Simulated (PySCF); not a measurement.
## Atomic calculation, with input and output: C⁻

C⁻, configuration 1s2 2s2 2p3, multiplicity 4. Computed at this level: unrestricted PBE, dyall-av3z, non-relativistic, point nucleus (PySCF).

### Log (extracts)
```
damping factor = 0
level_shift factor = 0
DIIS = <class 'pyscf.scf.diis.CDIIS'>
diis_start_cycle = 1
diis_space = 10
diis_damp = 0
SCF conv_tol = 1e-09
SCF conv_tol_grad = None
number electrons alpha = 5  beta = 2
XC functionals = PBE
    J. P. Perdew, K. Burke, and M. Ernzerhof.,  Phys. Rev. Lett. 77, 3865 (1996)
    J. P. Perdew, K. Burke, and M. Ernzerhof.,  Phys. Rev. Lett. 78, 1396 (1997)
    J. P. Perdew, K. Burke, and M. Ernzerhof.,  Phys. Rev. Lett. 77, 3865 (1996)
    J. P. Perdew, K. Burke, and M. Ernzerhof.,  Phys. Rev. Lett. 78, 1396 (1997)
cycle= 1 E= -37.846412385618  delta_E= 0.00182  |g|= 0.0975  |ddm|= 0.389
cycle= 2 E= -37.8105829305922  delta_E= 0.0358  |g|= 0.231  |ddm|= 0.421
cycle= 3 E= -37.8558100891379  delta_E= -0.0452  |g|= 0.0405  |ddm|= 0.189
cycle= 4 E= -37.8577143103388  delta_E= -0.0019  |g|= 0.00207  |ddm|= 0.0731
cycle= 5 E= -37.8577194171746  delta_E= -5.11e-06  |g|= 6.33e-05  |ddm|= 0.00554
cycle= 6 E= -37.8577194222064  delta_E= -5.03e-09  |g|= 2.73e-05  |ddm|= 0.00018
cycle= 7 E= -37.8577194229432  delta_E= -7.37e-10  |g|= 2.54e-06  |ddm|= 2.75e-05
converged SCF energy = -37.8577194229432  <S^2> = 3.7526775  2S+1 = 4.0013385
```

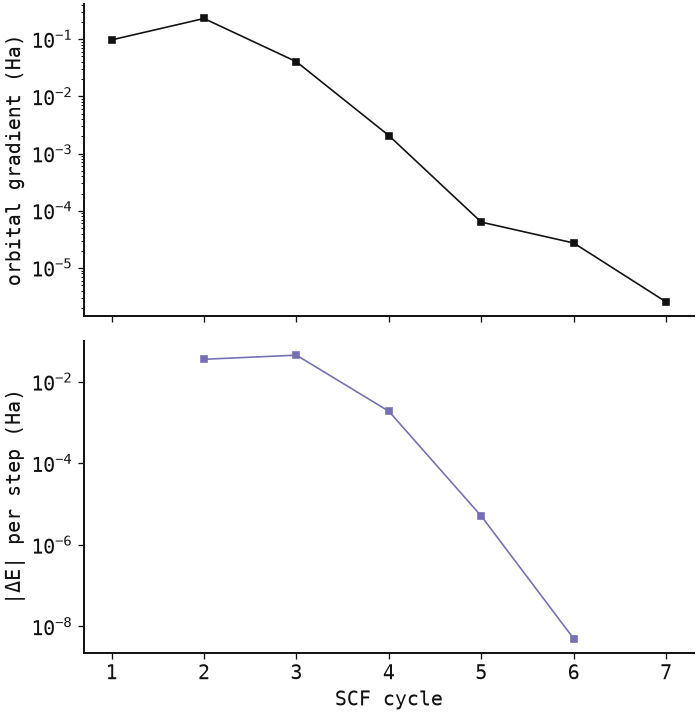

*Convergence: orbital gradient and change of the energy from step to step (the smallest changes aren't drawn) against the SCF cycle.*

The residual comes down, with one marked jump up, by a factor of about 2, at step 2. It goes from 0.098 to 2.5×10⁻⁶ in 7 steps.

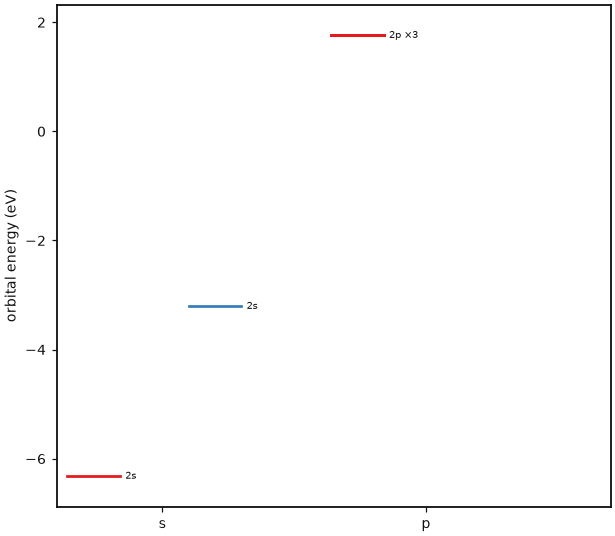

*Orbital energies of the mean field, from the top down to −6.32 eV, by angular momentum, α spin at the left of each column and β at the right; ×n counts the orbitals under one label.*

The highest filled orbital is 2p α at 1.76 eV, the lowest empty one p α at 3.78 eV. A filled level above zero isn't a property of the atom (see the remarks).

### The input
```python
from pyscf import gto, scf, dft, mp, cc
import basis_set_exchange as bse
mol = gto.M(atom="C 0 0 0", charge=-1, spin=3, symmetry="D2h",
            basis=gto.basis.parse(bse.get_basis("dyall-av3z", elements=["C"], fmt="nwchem")))
mf = dft.UKS(mol, xc="PBE")
mf.irrep_nelec = {'Ag': (2, 2), 'B1u': (1, 0), 'B2u': (1, 0), 'B3u': (1, 0)}
mf.kernel()
```

The script is an equivalent of what the driver set up; the driver started from orbitals of its own, so the log can be shorter than this script's would be, and it computed the properties (radii, ⟨L²⟩, response) afterwards. It held the occupations shell by shell, which the script's counts by irreducible representation don't always enforce.

### Key numbers

- outcome: converged; a filled orbital lies above zero
- total energy: −37.857719 hartree
- kinetic energy: 37.725220 hartree
- ⟨S²⟩: 3.753
- SCF iterations: 7
- hardware: 1 CPU thread, shared host
- CPU time: 0.65 s (integrals apart)

### Remarks

The highest filled orbital (2p, 1.76 eV) lies above zero. That is common for anions, where the functional's self-interaction leaves the outer electrons unbound; only the finite basis holds them, so such levels depend on it.
